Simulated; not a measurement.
**Two runs on HBr**

System: HBr.
Method of the first run: RKS r2SCAN-D4/def2-TZVPPD.

The geometry comes from this level: PBE0-D4/def2-TZVP. Text and figures count atoms from 1; the logs count them from 0 in places.

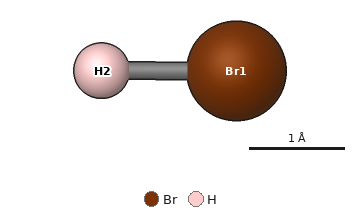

The input geometry (ball-and-stick view, seen on its broad side; atoms are numbered from 1 in the order of the input). Bond lengths as drawn: Br–H 1.42 Å.

### The input, the first run
```yaml
crystal:
  periodic: [false, false, false]
  atoms:
    - {symbol: Br, position_ang: [0.133732, -0.065009, -3.037968]}
    - {symbol: H, position_ang: [0.521221, 0.046575, -1.673548]}
basis:
  gaussian: {orbitals: "def2-TZVPPD.json"}
hamiltonian: {xc: r2scan, dispersion: d4}
```

Command:
```bash
dft run in.yaml --threads 4 --pin off --events-out ev --progress --plain --max-ram 9574MiB
```

Hardware: 4 threads of AMD EPYC, 149 GiB of memory available, shared host.

### Output (the first run)
```
Functional definition: r2SCAN
  parameter k0 = 0.174
  parameter k1 = 0.065
  parameter a1 = 4.9479
  exchange = r2scan_x(k0 = k0, k1 = k1, a1 = a1)
  correlation = r2scan_c
479 factors; their error is unknown
mean field evaluation 1: about -70062.1721 eV, gradient 7.7e0 eV
mean field evaluation 2: about -70062.2488 eV, gradient 4.8e0 eV
mean field evaluation 4: about -70062.3082 eV, gradient 6.7e-2 eV
mean field evaluation 8: about -70062.3008 eV, gradient 5.0e-2 eV
mean field -70062.30084361 eV, -2574.7420660694 hartree, gradient 1.5e-5 eV, S^2 0.000000; 0 other end points of the search recorded, 0 dependent functions left out
reference -70062.30085508 eV, -2574.7420664910 hartree; 18, 18 occupied and 56, 56 virtual orbitals, 479 factors
Total energy: -70062.30231438 eV, -2574.7421201194 hartree
```

The input of the second run differs as follows (lines with − go, lines with + come):
```diff
-    - {symbol: Br, position_ang: [0.133732, -0.065009, -3.037968]}
-    - {symbol: H, position_ang: [0.521221, 0.046575, -1.673548]}
+    - {symbol: Br, position_ang: [0.134033, -0.064922, -3.036908]}
+    - {symbol: H, position_ang: [0.520920, 0.046488, -1.674608]}
```

Predict how the results change.

The energy is the same within 0.01 kcal/mol.

### Output (the second run)
```
Functional definition: r2SCAN
  parameter k0 = 0.174
  parameter k1 = 0.065
  parameter a1 = 4.9479
  exchange = r2scan_x(k0 = k0, k1 = k1, a1 = a1)
  correlation = r2scan_c
479 factors; their error is unknown
mean field evaluation 1: about -70062.1715 eV, gradient 7.7e0 eV
mean field evaluation 2: about -70062.2485 eV, gradient 4.8e0 eV
mean field evaluation 4: about -70062.3083 eV, gradient 6.8e-2 eV
mean field evaluation 8: about -70062.3009 eV, gradient 5.4e-2 eV
mean field -70062.30092620 eV, -2574.7420691047 hartree, gradient 1.5e-5 eV, S^2 0.000000; 0 other end points of the search recorded, 0 dependent functions left out
reference -70062.30093767 eV, -2574.7420695261 hartree; 18, 18 occupied and 56, 56 virtual orbitals, 479 factors
Total energy: -70062.30239676 eV, -2574.7421231468 hartree
```

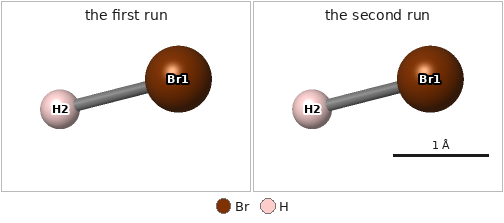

The two input geometries at one scale (ball-and-stick view, seen at a tilt). The atoms keep their places after the best rigid fit (all moves are under 0.005 Å).

### The two runs side by side

| quantity | the first run | the second run |
| --- | --- | --- |
| outcome | converged | converged |
| total energy (hartree) | −2574.742120 | −2574.742123 |
| basis functions | 74 | 74 |

Timing: two timed runs behind this (r2SCAN-D4/def2-TZVPPD; inputs of 2 atoms) needed 0.3 s of wall time each, on 4 threads of AMD EPYC 9R45. The machines were shared, and the program was a development build.
